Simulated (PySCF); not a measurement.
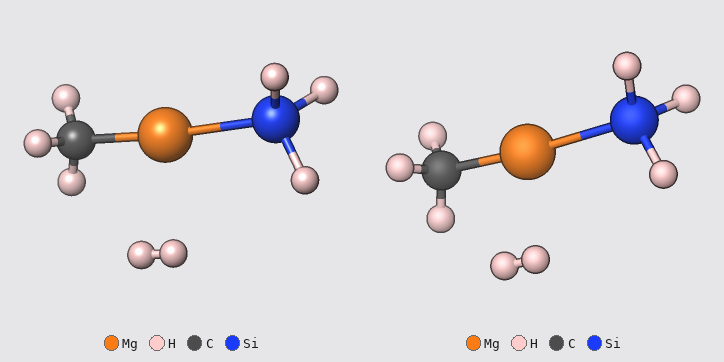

Source: calculation with PySCF.

Two views of one molecule.

Give the formula.

CH₈MgSi, 11 atoms: 1 carbon, 8 hydrogen, 1 magnesium and 1 silicon. Judged by distances it falls into 2 fragments: CH6MgSi, H2.

How many bonds of each kind are drawn?

3 Si–H, 3 C–H, 1 Mg–Si, 1 C–Mg, 1 H–H. Sticks follow a distance rule.

Run time: the PBE0-D4/def2-TZVP run behind this (11 atoms in its input) took 8.1 min (wall time) on 4 threads of Arm Neoverse V1. The host was shared with other jobs.
